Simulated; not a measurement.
Geometry relaxation of C6H10 (part 2 of 2)

The same run, continued: C6H10 (cyclopentene, 4-methyl-); HF/3-21G, RHF. The geometry comes from this level: PBE0-D4/def2-TZVP.

Geometry of the input (Å):
```
C  -0.3533  -0.6021  1.7976
C  0.2224  0.1367  0.6064
C  0.9036  -0.7666  -0.4382
C  0.6561  -0.0474  -1.7308
C  -0.2763  0.8897  -1.6002
C  -0.8065  0.9520  -0.1986
H  0.4200  -1.1585  2.3340
H  -1.1172  -1.3175  1.4780
H  -0.8187  0.0866  2.5077
H  0.9815  0.8422  0.9633
H  1.9650  -0.9232  -0.2244
H  0.4426  -1.7643  -0.4618
H  1.1534  -0.3045  -2.6591
H  -0.6517  1.5098  -2.4062
H  -1.8045  0.4942  -0.1470
H  -0.9164  1.9728  0.1793
```

## Trajectory as extended XYZ (Å, eV, eV/Å), 7 of the 9 frames kept, from step=1 to step=9
```
16
Properties=species:S:1:pos:R:3:forces:R:3 step=1 energy=-6305.42763
C    -0.3533   -0.6021    1.7976   -0.4021  -0.4794   0.5674
C     0.2224    0.1367    0.6064    0.6993   0.6269   0.4963
C     0.9036   -0.7666   -0.4382    0.5375  -1.1506   0.1897
C     0.6561   -0.0474   -1.7308   -0.3290   0.5924  -0.8925
C    -0.2763    0.8897   -1.6002    0.4593  -0.1990  -1.0023
C    -0.8065    0.9520   -0.1986   -1.1049   0.5006   0.4199
H     0.4200   -1.1585    2.3340   -0.1713   0.1614  -0.1517
H    -1.1172   -1.3175    1.4780    0.2089   0.1990   0.0624
H    -0.8187    0.0866    2.5077    0.1362  -0.1477  -0.1948
H     0.9815    0.8422    0.9633   -0.2439  -0.2254  -0.1238
H     1.9650   -0.9232   -0.2244   -0.3135   0.1454  -0.0536
H     0.4426   -1.7643   -0.4618    0.0708   0.3479   0.0053
H     1.1534   -0.3045   -2.6591   -0.1963   0.1148   0.4393
H    -0.6517    1.5098   -2.4062    0.1711  -0.2550   0.3875
H    -1.8045    0.4942   -0.1470    0.3460   0.0709  -0.0333
H    -0.9164    1.9728    0.1793    0.1319  -0.3022  -0.1159
16
Properties=species:S:1:pos:R:3:forces:R:3 step=2 energy=-6305.47628
C    -0.3562   -0.6059    1.8038   -0.1363  -0.1713   0.2553
C     0.2324    0.1455    0.6145    0.1866   0.1680   0.1277
C     0.9058   -0.7737   -0.4388    0.2392  -0.4577   0.1019
C     0.6491   -0.0476   -1.7403   -0.0914   0.2222  -0.3051
C    -0.2779    0.8841   -1.6104    0.1760  -0.0477  -0.3427
C    -0.8135    0.9544   -0.1979   -0.4354   0.2206   0.1965
H     0.4128   -1.1599    2.3367   -0.0372   0.0386  -0.0406
H    -1.1140   -1.3140    1.4753    0.0722   0.0727  -0.0067
H    -0.8199    0.0791    2.5095    0.0320  -0.0310  -0.0503
H     0.9864    0.8466    0.9666   -0.0899  -0.0844  -0.0361
H     1.9624   -0.9208   -0.2310   -0.0875   0.0510  -0.0388
H     0.4380   -1.7599   -0.4556    0.0179   0.1384   0.0081
H     1.1510   -0.2948   -2.6569   -0.0401  -0.0020   0.1020
H    -0.6419    1.5071   -2.4057    0.0117  -0.0536   0.0948
H    -1.7994    0.4888   -0.1421    0.1383   0.0172  -0.0088
H    -0.9150    1.9712    0.1722    0.0439  -0.0810  -0.0572
16
Properties=species:S:1:pos:R:3:forces:R:3 step=4 energy=-6305.48464
C    -0.3617   -0.6122    1.8100    0.0071   0.0080  -0.0070
C     0.2366    0.1488    0.6212   -0.0155  -0.0115  -0.0282
C     0.9142   -0.7760   -0.4377   -0.0117   0.0047  -0.0049
C     0.6443   -0.0494   -1.7479    0.0237   0.0111   0.0127
C    -0.2807    0.8804   -1.6183    0.0121   0.0207   0.0139
C    -0.8154    0.9625   -0.1953    0.0042  -0.0105  -0.0069
H     0.4051   -1.1676    2.3402   -0.0003  -0.0031   0.0031
H    -1.1150   -1.3139    1.4676   -0.0003   0.0000  -0.0023
H    -0.8272    0.0710    2.5129   -0.0026  -0.0007   0.0034
H     0.9869    0.8457    0.9767    0.0010  -0.0002   0.0086
H     1.9707   -0.9096   -0.2384    0.0065  -0.0002  -0.0069
H     0.4466   -1.7572   -0.4496    0.0036  -0.0076   0.0086
H     1.1448   -0.3011   -2.6610   -0.0051  -0.0156   0.0003
H    -0.6488    1.5016   -2.4096   -0.0153  -0.0049   0.0017
H    -1.7957    0.4965   -0.1354   -0.0063   0.0024   0.0099
H    -0.9048    1.9805    0.1646   -0.0011   0.0074  -0.0058
16
Properties=species:S:1:pos:R:3:forces:R:3 step=5 energy=-6305.48481
C    -0.3635   -0.6138    1.8082    0.0030   0.0041  -0.0061
C     0.2368    0.1490    0.6216   -0.0130  -0.0101  -0.0230
C     0.9168   -0.7748   -0.4375   -0.0065   0.0119   0.0164
C     0.6429   -0.0508   -1.7475    0.0150   0.0049  -0.0065
C    -0.2822    0.8790   -1.6178    0.0041   0.0157  -0.0048
C    -0.8142    0.9651   -0.1949    0.0141  -0.0086   0.0135
H     0.4021   -1.1703    2.3389    0.0008  -0.0039   0.0020
H    -1.1164   -1.3148    1.4632    0.0004   0.0005  -0.0008
H    -0.8301    0.0681    2.5116   -0.0035   0.0004   0.0027
H     0.9866    0.8450    0.9801   -0.0001  -0.0008   0.0056
H     1.9742   -0.9038   -0.2398    0.0102   0.0085  -0.0022
H     0.4556   -1.7589   -0.4467   -0.0123  -0.0069   0.0031
H     1.1406   -0.3056   -2.6612   -0.0055  -0.0080  -0.0003
H    -0.6534    1.4975   -2.4099   -0.0080  -0.0055   0.0000
H    -1.7968    0.5050   -0.1311   -0.0066  -0.0127   0.0022
H    -0.8991    1.9842    0.1628    0.0081   0.0103  -0.0018
16
Properties=species:S:1:pos:R:3:forces:R:3 step=6 energy=-6305.48498
C    -0.3660   -0.6159    1.8056    0.0015   0.0016  -0.0017
C     0.2379    0.1499    0.6227   -0.0017   0.0006  -0.0166
C     0.9200   -0.7720   -0.4364    0.0099  -0.0019   0.0179
C     0.6417   -0.0520   -1.7475    0.0016  -0.0093  -0.0088
C    -0.2834    0.8777   -1.6178   -0.0107   0.0026  -0.0071
C    -0.8112    0.9680   -0.1938    0.0010   0.0076   0.0190
H     0.3978   -1.1743    2.3369    0.0002  -0.0020   0.0008
H    -1.1182   -1.3156    1.4564    0.0006   0.0007  -0.0007
H    -0.8344    0.0642    2.5096   -0.0018   0.0001   0.0010
H     0.9869    0.8445    0.9854   -0.0023  -0.0028   0.0042
H     1.9786   -0.8953   -0.2405    0.0023   0.0046  -0.0010
H     0.4634   -1.7585   -0.4425   -0.0066   0.0007  -0.0038
H     1.1341   -0.3126   -2.6626   -0.0002   0.0015   0.0015
H    -0.6605    1.4911   -2.4111    0.0018  -0.0004   0.0013
H    -1.7958    0.5122   -0.1259    0.0000  -0.0060  -0.0048
H    -0.8908    1.9886    0.1616    0.0044   0.0024  -0.0012
16
Properties=species:S:1:pos:R:3:forces:R:3 step=8 energy=-6305.48505
C    -0.3688   -0.6182    1.8025   -0.0010  -0.0009  -0.0008
C     0.2393    0.1511    0.6238    0.0019   0.0018   0.0002
C     0.9240   -0.7692   -0.4348    0.0019  -0.0017  -0.0003
C     0.6386   -0.0551   -1.7478    0.0000  -0.0026   0.0013
C    -0.2865    0.8747   -1.6181   -0.0029  -0.0006   0.0016
C    -0.8082    0.9719   -0.1921   -0.0014   0.0022   0.0003
H     0.3928   -1.1791    2.3346    0.0001   0.0002  -0.0003
H    -1.1200   -1.3163    1.4482   -0.0002  -0.0002   0.0005
H    -0.8396    0.0595    2.5072    0.0002   0.0001  -0.0003
H     0.9872    0.8439    0.9921   -0.0005  -0.0004  -0.0006
H     1.9841   -0.8852   -0.2418   -0.0013   0.0001   0.0003
H     0.4732   -1.7584   -0.4377    0.0004   0.0012   0.0000
H     1.1272   -0.3195   -2.6637   -0.0008   0.0024  -0.0007
H    -0.6676    1.4845   -2.4122    0.0023  -0.0007  -0.0012
H    -1.7948    0.5212   -0.1199    0.0012   0.0004  -0.0002
H    -0.8808    1.9943    0.1597    0.0001  -0.0014   0.0002
16
Properties=species:S:1:pos:R:3:forces:R:3 step=9 energy=-6305.48505
C    -0.3689   -0.6183    1.8023   -0.0001  -0.0002   0.0001
C     0.2393    0.1512    0.6238    0.0003   0.0002   0.0004
C     0.9242   -0.7691   -0.4348    0.0003  -0.0002  -0.0009
C     0.6384   -0.0553   -1.7477    0.0009  -0.0018   0.0010
C    -0.2867    0.8744   -1.6181   -0.0010   0.0013   0.0016
C    -0.8081    0.9720   -0.1920   -0.0006   0.0001  -0.0009
H     0.3927   -1.1792    2.3344    0.0000   0.0000   0.0000
H    -1.1201   -1.3164    1.4479    0.0001   0.0001   0.0000
H    -0.8397    0.0594    2.5071    0.0000   0.0000   0.0000
H     0.9872    0.8439    0.9923   -0.0002  -0.0002  -0.0002
H     1.9842   -0.8849   -0.2418   -0.0002   0.0000   0.0002
H     0.4735   -1.7584   -0.4375    0.0001   0.0003   0.0002
H     1.1270   -0.3195   -2.6638   -0.0007   0.0010  -0.0006
H    -0.6677    1.4842   -2.4123    0.0008  -0.0007  -0.0009
H    -1.7948    0.5215   -0.1196    0.0002   0.0001   0.0002
H    -0.8805    1.9945    0.1597    0.0001  -0.0003   0.0000
```

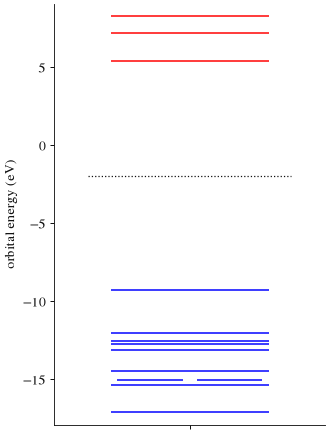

*Orbital energies near the frontier; the dotted line parts filled from empty levels, and levels within 0.02 eV of each other stand side by side.*

Highest filled −9.28 eV, lowest empty 5.37 eV, 14.65 eV apart.

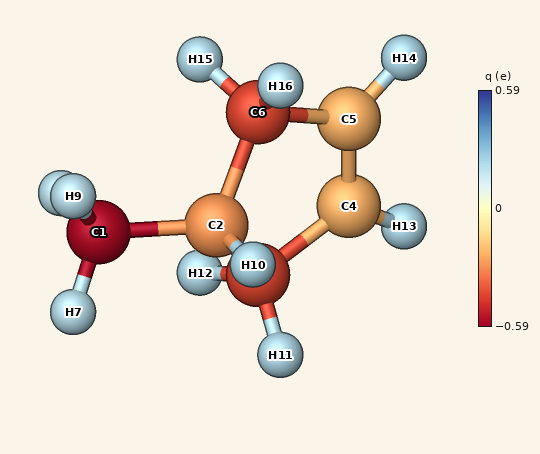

*Mulliken charges, as the colour of each atom (ball-and-stick view, seen at a tilt; atoms are numbered from 1 in the order of the input).*

By element: C −0.56 to −0.22 and H +0.20 to +0.23 e.

## Results in brief

```csv
quantity,value
outcome,converged
total energy,−231.722301 hartree
basis functions,74
largest force,0.002 eV/Å
SCF solution under orbital rotations,stable
HOMO,−9.28 eV
LUMO,5.37 eV
dipole moment,0.14 D
wall time,11 s
peak memory,0.16 GiB
```

Hardware: one thread of Arm Neoverse V2. The host was shared with other jobs. The program was a development build.
